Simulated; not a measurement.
## Th2Ge: single-point calculation

Th2Ge (3 atoms in the cell), computed with DFT PBEsol, scalar-relativistic, plane waves, PAW, no spin polarisation.

The structure was built on a prototype by a generator; it need not be a known phase. It belongs to a series of runs on one base structure; here: volume 31.381 Å³/atom. Figures and captions count atoms from 1; the log counts them from 0 in places.

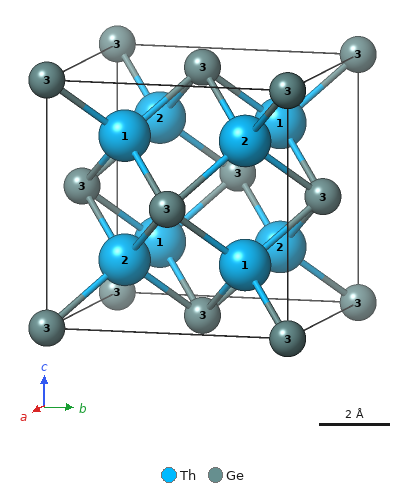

*The structure (ball-and-stick view of the cell 4 times as large as that of the calculation, set on its symmetry axes, seen slightly off an axis; atoms are numbered from 1 in the order of the input).*

Near neighbours in the crystal (not all of them lie inside the picture): Th has 4 Ge at 3.13 Å; Ge has 8 Th at 3.13 Å.

## Input file
```yaml
crystal:
  lattice:
    - [0.0, 3.6106515809, 3.6106515809]
    - [3.6106515809, 0.0, 3.6106515809]
    - [3.6106515809, 3.6106515809, 0.0]
  atoms:
    - { symbol: Th, position: [0.25, 0.25, 0.25] }
    - { symbol: Th, position: [0.75, 0.75, 0.75] }
    - { symbol: Ge, position: [0.0, 0.0, 0.0] }
basis:
  ecutwfc: 420
  ecutrho_ratio: 4
kpoints:
  mp_grid: { grid: [4, 4, 4] }
hamiltonian:
  xc: pbesol
scf:
  occupations: { method: gaussian, width: 0.05 }
output:
  forces: true
  stress: true
  eigenvalues: true
```

Launched with:
```bash
dft run input.yaml --threads 4 --pin off --max-ram 4096MiB --backend cpu --events-out ev --progress --plain --runs-dir out
```

## Output
```
Engine: dft, aarch64-unknown-linux-gnu
Pseudopotentials: kind: paw
Pseudopotential: Th, paw, valence charge 12, recommended cutoff 420 eV (normal), Th.paw
Pseudopotential: Ge, paw, valence charge 14, recommended cutoff 420 eV (normal), Ge.paw
Functional definition: PBEsol
  exchange = pbesol_x
  correlation = pbesol_c
Crystal: 3 atoms, lattice volume = 94.143 Å³
Basis set: ecut = 420 eV, 1837 PW (Γ), exchange–correlation on 72×72×72 points (8 copies of the dense FFT grid, shifted against one another)
Bands: 23, of which v1, the nominal top of the filled ones, is band 19 counted from 1 (18 counted from 0)
Symmetry: 48 space group operations
Space group: Fm-3m (ITA 225), of the structure as read, at distance tolerance 4.5e-5 Å
k-points: 8 of 64
Non-local potential: Th, projectors of the file, l = 0: 3, l = 1: 2, l = 2: 2, l = 3: 3
Non-local potential: Ge, projectors of the file, l = 0: 2, l = 1: 2, l = 2: 3, l = 3: 1
PAW form: soft (Blöchl's): semilocal exchange-correlation on the pseudo side does not see the compensation charge
PAW frozen core: Th, regenerated for the run's functional, and the local potential with it (the file was generated under x = pbe(κ = 0.804, μ = 0.2195149727645171), c = pbe(β = 0.06672455060314922))
PAW frozen core: Ge, regenerated for the run's functional, and the local potential with it (the file was generated under x = pbe(κ = 0.804, μ = 0.2195149727645171), c = pbe(β = 0.06672455060314922))
PAW one-centre angular grid: Th, 590 points (default); XC on 64 Gauss nodes
PAW one-centre angular grid: Ge, 590 points (default); XC on 64 Gauss nodes
Initial density: superposition of atomic densities (neutral atoms: chi_scale 0, normalization atom), corrected by the library's trained network
Initial wavefunctions: pseudopotential atomic-orbital guess
Functional: x = pbesol(κ = 0.804, μ = 0.12345679012345678), c = pbesol(β = 0.046)
SCF iter   1: F=—  HF=-30366.281105 eV  |F-HF|=—  |Δ(HF+E_count)|=         —  Δρ=2.58e-3  dr2=1.14e-2  ethr=1.77e-3  ⟨swp⟩=5.8  Hψ=776  notcnv=0
preconditioner: auto → none  [insulator: Δε(μ)=0.064 eV  Ē_g=11.074 eV  σ=0.050 eV  W_gap=0.61  n_scr=14 (ndim 8)  ℏωp=18.7 eV  f_vac=0.000  D(μ)=10.63/eV (n_scr^D=136)  ε∞_Penn≈3.9]
SCF iter   2: F=—  HF=-30366.277900 eV  |F-HF|=—  |Δ(HF+E_count)|=   3.20e-3  Δρ=1.35e-3  dr2=3.54e-3  ethr=2.99e-5  ⟨swp⟩=2.9  Hψ=490  notcnv=0
SCF iter   3: F=—  HF=-30366.277042 eV  |F-HF|=—  |Δ(HF+E_count)|=   8.58e-4  Δρ=6.32e-4  dr2=1.55e-4  ethr=9.33e-6  ⟨swp⟩=2.5  Hψ=302  notcnv=0
SCF iter   4: F=—  HF=-30366.277211 eV  |F-HF|=—  |Δ(HF+E_count)|=   1.69e-4  Δρ=1.66e-4  dr2=2.17e-5  ethr=4.09e-7  ⟨swp⟩=2.0  Hψ=322  notcnv=0
SCF iter   5: F=—  HF=-30366.277203 eV  |F-HF|=—  |Δ(HF+E_count)|=   8.36e-6  Δρ=5.98e-5  dr2=2.73e-6  ethr=5.72e-8  ⟨swp⟩=2.0  Hψ=318  notcnv=0
SCF iter   6: F=—  HF=-30366.277202 eV  |F-HF|=—  |Δ(HF+E_count)|=   1.58e-6  Δρ=2.49e-5  dr2=4.17e-7  ethr=7.18e-9  ⟨swp⟩=2.2  Hψ=327  notcnv=0
SCF iter   7: F=-30366.277201 eV  HF=-30366.277201 eV  |F-HF|=4.96e-8  |Δ(HF+E_count)|=   2.98e-7  Δρ=6.74e-6  dr2=3.95e-8  ethr=2.63e-10  ⟨swp⟩=6.8  Hψ=825  notcnv=0
SCF 1 converged in 7 iterations: F = -30366.277201 eV  dr2 = 3.95e-8
  greatest PAW one-centre occupation: 0.998 electrons in one spin orbital (limit 2), on the Ge atom at site 2 (counted from 0), in its partial waves of l = 2
SCF converged after 7 iterations
Free energy (F): -30366.277201 eV
Harris-Foulkes:  -30366.277201 eV  (|F-HF|=4.96e-8)
Internal energy: -30366.263420 eV  (E = F + TS)
E sigma→0 (E₀):  -30366.270310 eV
Entropy (-TS):   -0.013782 eV (-4.594 meV/atom)
Fermi energy:    12.628862 eV
--- Per-component energies (eV) ---
  E_band       = -169.627494
  E_kinetic    = 558.180496
  E_local      = -3418.276515  (includes V_loc(G=0)·N_el)
  E_nonlocal   = 736.919390
  E_hartree    = 1389.508283
  E_xc         = -845.620707
  E_vxc        = -418.851290  (∫ρ·V_xc dr)
  E_paw        = -25725.487437  (= ΣΔE_a)
  E_vpaw       = -406.625269  (= ΣTr[D̂ρ^β])
  E_aug_tail   = 0.000365  (compensation charges beyond the density's cutoff)
  E_ewald      = -3062.679887
  E_core_change = 1.192593  (= ΣΔE_core)
  E_smearing   = -0.013782  (= −TS)
  E_closure    = 0.000000  (closes the sum)
  Σ components = -30366.277201   (vs F -30366.277201, Δ=0.00e0)
--- Forces (eV/Å), atoms counted from 1 ---
  atom   1  Th    -0.00000000     0.00000000    -0.00000000
  atom   2  Th    -0.00000000    -0.00000000    -0.00000000
  atom   3  Ge    -0.00000000     0.00000000     0.00000000
  max |Σ_I F_I| component: 1.85e-17 eV/Å
--- Stress (GPa, compression-positive) ---
       -5.921957       0.000000       0.000000
        0.000000      -5.921957      -0.000000
       -0.000000       0.000000      -5.921957
  P = ⅓ Tr σ = -5.9220 GPa (-59.220 kbar)
--- Band table (eV; the first three rows and the last of 8) ---
  k-point 0: bands = ["-27.4154", "-27.2186", "-11.4454", "-11.4454", "-11.4454", "-11.4149", "-11.4149", "-5.5835", "-5.5835", "-5.5835", "-4.7517", "-4.7517", "-4.7517", "3.5593", "9.2874", "9.2874", "9.2874", "11.0304", "11.0304", "11.4724", "14.1991", "14.1991", "14.1991"]
  k-point 1: bands = ["-27.3862", "-27.2471", "-11.4443", "-11.4443", "-11.4411", "-11.4149", "-11.4149", "-5.5304", "-5.4842", "-5.4842", "-4.9627", "-4.8976", "-4.8976", "4.0482", "9.2174", "9.7273", "9.7273", "11.6473", "11.6473", "12.8172", "13.5306", "13.8004", "13.8004"]
  k-point 2: bands = ["-27.3164", "-27.3162", "-11.4432", "-11.4432", "-11.4370", "-11.4150", "-11.4150", "-5.3671", "-5.2724", "-5.2354", "-5.2354", "-5.1925", "-5.1925", "4.5071", "9.9212", "10.3723", "10.3723", "12.5202", "12.6066", "12.6066", "12.9819", "13.3518", "13.3518"]
  k-point 7: bands = ["-27.3155", "-27.3155", "-11.4413", "-11.4390", "-11.4390", "-11.4155", "-11.4148", "-5.9494", "-5.8664", "-5.2371", "-5.2371", "-4.5583", "-4.5564", "4.6136", "9.7725", "9.7725", "10.6541", "12.1204", "12.6904", "12.6904", "13.1605", "13.5828", "13.5828"]
```

## Results in brief

- outcome: converged
- space group (tolerance 0.01 Å): Fm-3m (225)
- electrons treated: 38
- free energy: −30366.2772 eV
- Fermi energy: 12.629 eV
- gap on the k-point mesh: none (metallic)
- pressure: −5.92 GPa
- largest force (length of the vector): under 0.001 eV/Å
- hardware: 4 threads of Arm Neoverse V1, 24 GiB of memory available, shared host
- wall time: 0.71 s (CPU time 2 s)
- peak memory: 0.39 GiB

## Remarks

Spin–orbit coupling is left out, which matters for Th. The cell is under a tension of 5.9 GPa at this level, so it is not at its equilibrium volume.
